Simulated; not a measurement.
ClFHNSi2

Input file:

```
crystal:
  periodic: [false, false, false]
  atoms:
    - {symbol: Cl, position_ang: [-1.540249, 2.538288, 0.672621]}
    - {symbol: F, position_ang: [-1.198948, -2.780237, 0.801085]}
    - {symbol: N, position_ang: [-1.883302, -0.340408, 1.226490]}
    - {symbol: Si, position_ang: [-2.289584, -1.977267, 1.735804]}
    - {symbol: Si, position_ang: [-2.649635, 1.127694, 1.808136]}
    - {symbol: H, position_ang: [-1.133255, -0.254113, 0.530705]}
basis:
  gaussian:
    orbitals: def2-TZVPD
hamiltonian:
  xc: pbe0
output:
  forces: true
  orbitals: {seedname: orbitals}
```

Launched as:

```sh
dft run input.yaml --threads 1 --pin off --max-ram 2610MiB --events-out events.jsonl --progress --plain --runs-dir runs
```

Geometry: B3LYP-D3(BJ)/def2-SVP.

The calculation used isolated molecule in a Gaussian basis; Kohn-Sham density functional theory, functional PBE0.

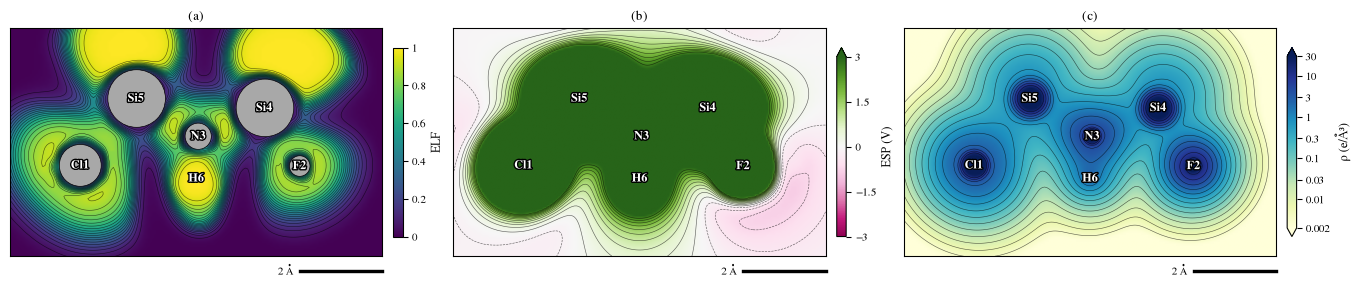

Figure 1. (a) ELF; (b) electrostatic potential; (c) total electron density on the molecular plane. Grey discs cover the atomic cores in the ELF map.

### Interpret the plot.

The plane passes through Cl, F, N, Si and H nuclei. Si–F (1.65 Å): ρ is about 1.1 e/Å³ halfway; the ELF peaks at about 0.85 in the valence shell of F, 0.6 Å from its nucleus, and is about 0.55 at the midpoint. Si–N (1.76 Å): the density is about 1 e/Å³ at the midpoint; the ELF peaks at about 0.90 between the atoms: a polar covalent bond. Si–Cl (2.12 Å): ρ at the midpoint is about 0.79 e/Å³; the ELF peaks at about 0.85 between the atoms; a polar covalent bond. N–H (1.03 Å): ρ at the midpoint is about 2.8 e/Å³; the ELF climbs to about 1 towards the hydrogen, as it does in any bond to H: an ordinary covalent bond to hydrogen. The ELF also peaks beside Cl1, F2, Si4 and Si5, away from the bonds: lone-pair regions. In this plane, outside the dense part of the molecule, the potential is most negative (−0.9 V) near F2.

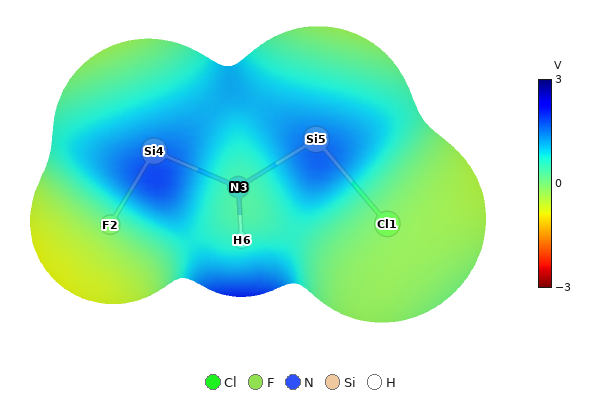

Figure 2. The electrostatic potential painted on the density surface at 0.002 e/bohr³, seen across its widest extent; red is negative and blue positive.

### Which sites attract a positive test charge, and which a negative one?

A positive charge is drawn to the negative regions and a negative charge to the positive ones. The most negative region (about −0.8 V) lies over F2, the most positive (about +2.0 V) over H6.

### What dipole moment does the calculation give?

Its dipole moment is 0.57 D.

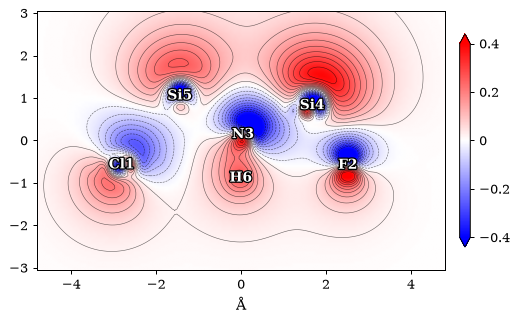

Figure 3. The HOMO−1 on the molecular plane (values in Å⁻³ᐟ²; the overall sign is arbitrary).

### Where does this orbital lie, and at what energy?

Its weight (Hirshfeld) is mainly on Si4 (about 50 %), Si5 (about 25 %), N3 (about 10 %) and Cl1 (about 10 %); it is symmetric in the molecular plane (an in-plane orbital: σ, lone-pair or in-plane π type). Its energy is −7.97 eV.

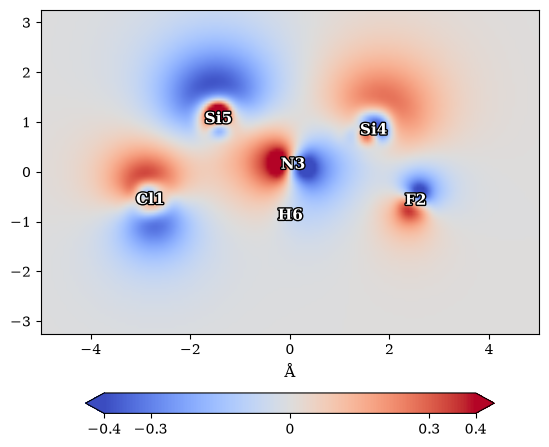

Figure 4. The HOMO on the molecular plane (values in Å⁻³ᐟ²; the overall sign is arbitrary).

### Where does this orbital lie, and at what energy?

It lies mainly on Si5 (about 45 %), Si4 (about 25 %), Cl1 (about 15 %) and N3 (about 10 %); it is symmetric in the molecular plane (an in-plane orbital: σ, lone-pair or in-plane π type). Its energy is −7.49 eV.

Timing: the run behind this (6 atoms in its input) took 14 s on one thread of Intel Xeon 6975P-C (Granite Rapids). The host was shared, and the program was a development build.
